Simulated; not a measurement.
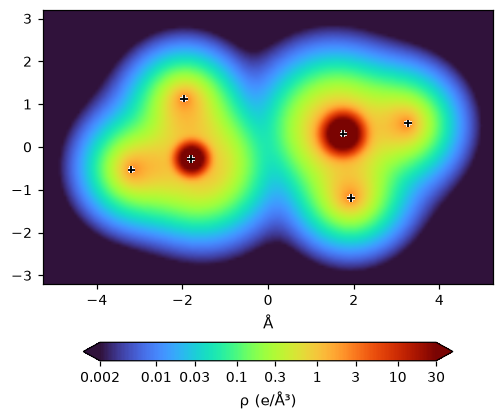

The electron density on a plane through atoms (crosses mark nuclei in the plane).

Theory: RKS PBE0-D4/def2-TZVPPD.

Candidates:
A. FH₃Si···H₃Sb (SMILES [SiH3]F.[SbH3])
B. PH₃···AsH₃ (SMILES P.[AsH3])
C. HF···CH₂F₂ (SMILES F.FCF)

Which candidate gave the map?

Answer. Candidate B: PH₃···AsH₃ on the plane of atoms H6, As5 and H8, which holds P, H and As. As5···P1 (3.60 Å): the density falls to about 0.06 e/Å³ on the way: a non-bonded, intermolecular contact. P–H (1.42 Å): ρ is about 1.1 e/Å³ halfway.

Cost: 3 timed runs behind this (PBE0-D4/def2-TZVPPD) took 0.85 to 2.9 s of wall time each, on 4 threads of various AMD EPYC and Intel Xeon processors. Shared hosts; development build.
